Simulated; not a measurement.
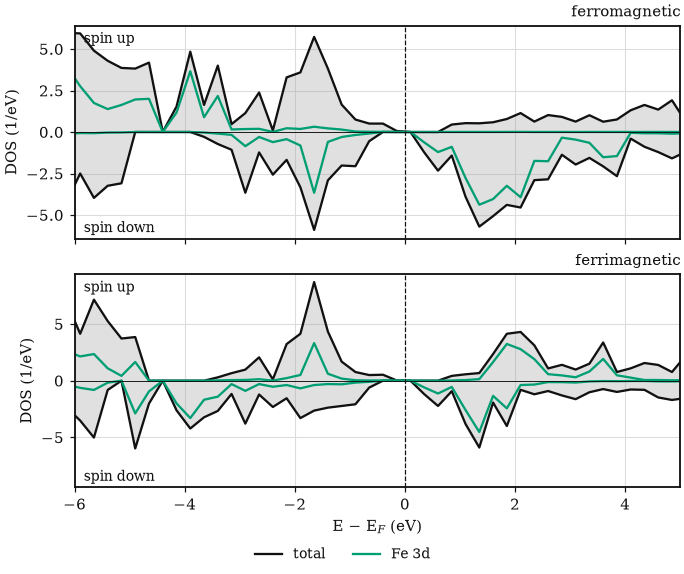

Spin-resolved densities of states of SrFe2RhF4 (interface cell), 8 atoms in the cell, in two magnetic states on the same cell (spin down negative; each from its own Fermi level). Level of theory: DFT with r2SCAN, PAW plane waves, Ueff = 2.05 eV on Fe d, spin-polarised, 4×5×2 k mesh, 500 eV cutoff.

**How does the magnetic order change the electronic structure?**

Ferromagnetic: net moment 9.0 μB, local moments 9.3 μB in all, gap 0.49 eV; ferrimagnetic: net moment 1.0 μB, local moments 9.1 μB in all, gap 0.50 eV.

**Which of these states is lowest in energy?**

The two lowest lie within 3 meV an atom, the ferrimagnetic one lower, which is too close to call at this level.

Timing: of two timed runs behind this (inputs of 8 atoms), the shorter needed 1.7 min of wall time and the longer 2.4 min, on one thread (processor not recorded). The program was a development build.
